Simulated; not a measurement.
CH3FNSi: several calculations on one system

Part 1: Relaxation

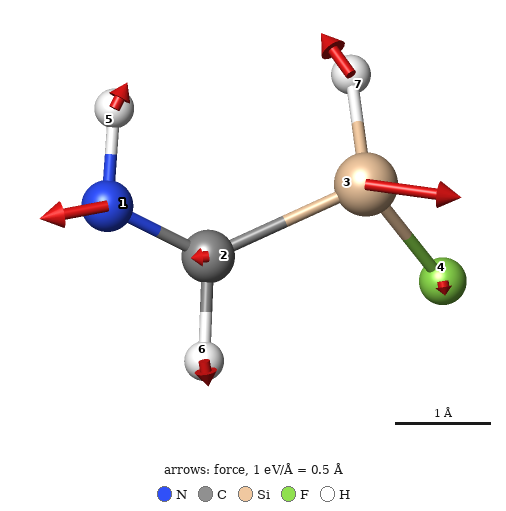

Starting geometry of CH$_{3}$FNSi (charge −1) with the computed forces as red arrows. A ball-and-stick model, seen at a tilt.

The run was meant to prepare an end point of a later path (torsion) calculation, from a guessed geometry; whether the relaxed structure still is that end point isn't judged here.

Method: RKS revPBE-D4/6-31G*. Settings: no spin polarisation; force threshold 0.015 eV/Å; at most 40 steps.

Is this structure relaxed? If not, where do the atoms go?

Answer. It isn't relaxed: the largest force vector, on Si3, is 2.07 eV/Å. The final displacements follow the starting forces only in part (cosine between the two patterns 0.38). The atom that moves furthest after the best rigid fit is H7 (0.25 Å). Largest moves by element: H 0.25 Å, F 0.18 Å, Si 0.15 Å, C 0.05 Å, N 0.05 Å. Near-neighbour distances that change, for instance: C2–Si3 1.838 → 1.947 Å, Si3–H7 1.491 → 1.574 Å, C2–H6 1.103 → 1.121 Å, N1–H5 1.029 → 1.047 Å. Bond angles that change, for instance: C2–Si3–H7 107.2° → 92.9°, C2–Si3–F4 104.8° → 99.3°, F4–Si3–H7 96.4° → 100.9°. Over 14 geometry steps the energy falls by 6.02 kcal/mol. Largest force component: 2.1 eV/Å at the start, 0.012 eV/Å at the end.

Limits of the set-up: the basis has no diffuse functions, which an anion needs.

Part 2: Relaxation

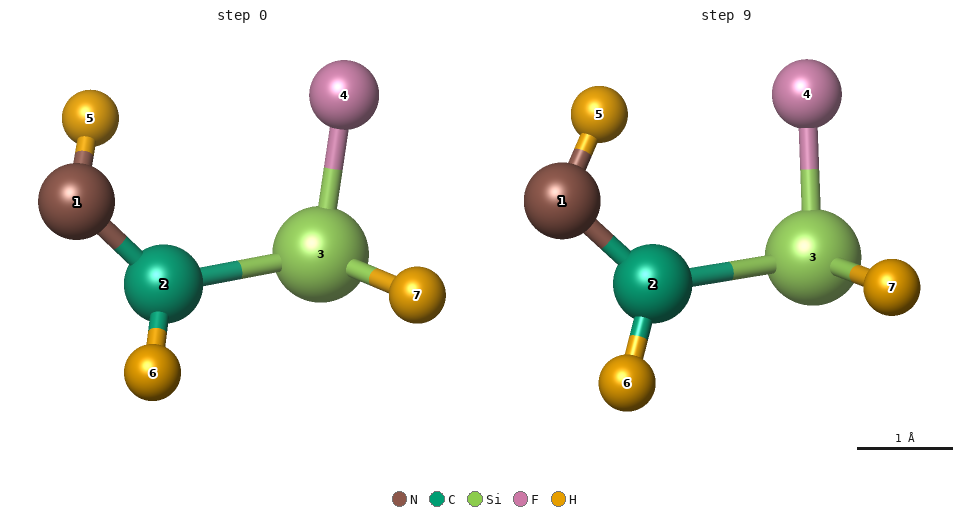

The structure of CH₃FNSi (charge −1) before (left) and after (right) a relaxation, at one scale.

The picture is a ball-and-stick view, seen at a tilt.

The run was meant to prepare an end point of a later path (torsion) calculation, from a guessed geometry; whether the relaxed structure still is that end point isn't judged here.

Theory: RKS revPBE-D4/6-31G* in the program.

Input
```yaml
crystal:
  periodic: [false, false, false]
  atoms:
    - { symbol: "N", position_ang: [0.82918, 0.76958, -1.32281] }
    - { symbol: C, position_ang: [-0.0623, 0.62308, -0.38674] }
    - { symbol: Si, position_ang: [0.01773, -0.46587, 1.09151] }
    - { symbol: F, position_ang: [1.65372, -0.93305, 1.2007] }
    - { symbol: H, position_ang: [1.46037, -0.04324, -1.3463] }
    - { symbol: H, position_ang: [-0.72096, 1.50467, -0.31931] }
    - { symbol: H, position_ang: [0.01751, 0.41961, 2.29102] }
total_charge: -1
basis:
  gaussian: { orbitals: "6-31G*" }
hamiltonian:
  xc: revpbe
  dispersion: d4
relax:
  f_tol: 0.015
  max_steps: 40
```

Launched with:
```bash
dft run input.yaml --threads 1 --pin off --max-ram 2048MiB --backend cpu --events-out ev --progress --plain --runs-dir out
```

**What changed between the two?**

The energy falls by 14.1 kcal/mol in 9 geometry steps. The largest force component goes from 2.7 to 0.0077 eV/Å. The largest moves after the best rigid fit, 0.32 Å, are those of F4 and H5. By element the largest moves are H 0.32 Å, F 0.32 Å, Si 0.12 Å, C 0.11 Å, N 0.02 Å. Near-neighbour distances that change, for instance: C2–Si3 1.838 → 1.941 Å, Si3–H7 1.491 → 1.576 Å, C2–H6 1.103 → 1.121 Å, N1–H5 1.029 → 1.044 Å. Bond angles that change, for instance: C2–Si3–H7 107.2° → 92.2°, C2–Si3–F4 104.8° → 95.7°, C2–N1–H5 110.3° → 105.1°. The run took roughly 24 core-seconds on a shared host.

Limits of the set-up: the basis has no diffuse functions, which an anion needs.

Part 3: Path

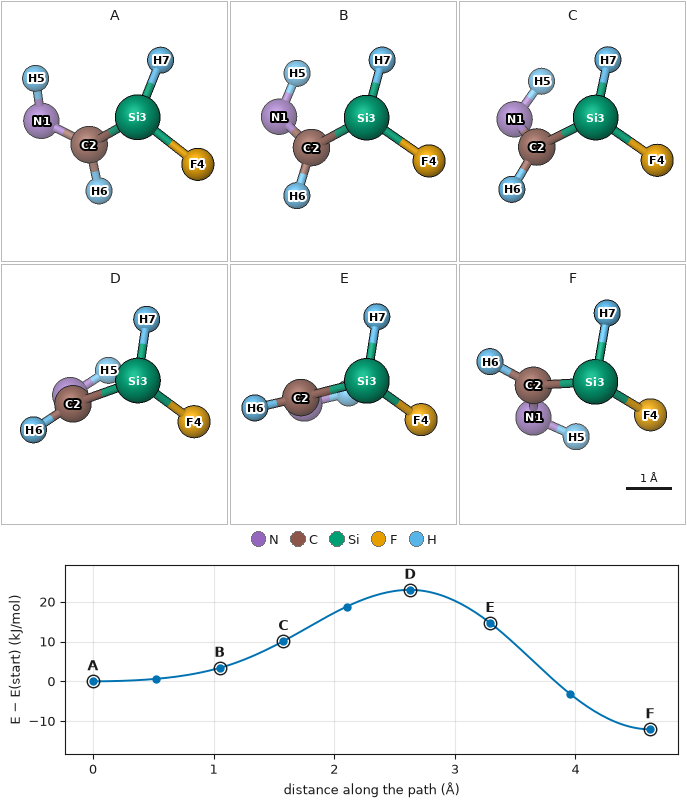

A search for the minimum-energy path of CH$_{3}$FNSi (charge −1) by the nudged elastic band. Images are numbered from 0 (start) to 8 (end). Frames A to F are images 0, 2, 3, 5, 6, 8. A ball-and-stick model, seen from a free direction.

Level of theory: RKS revPBE-D4/6-31G*. Run with 7 movable images; climbing image; force threshold 0.05 eV/Å; iteration limit 60; starting path by image-dependent pair potential.

> What happens along the path, and what is the barrier?

Forward barrier 23.0 kJ/mol, backward barrier 35.1 kJ/mol, with image 5 at the top; the reaction energy is −12.1 kJ/mol. The motion is a rotation about the C2–Si3 bond by about 175°. No bond forms or breaks between the ends. Bond angles that change up to the highest image, for instance: C2–Si3–H7 92.9° → 89.2°, C2–Si3–F4 99.3° → 96.3°. The band is converged.

Limits of the set-up: the basis has no diffuse functions, which an anion needs.
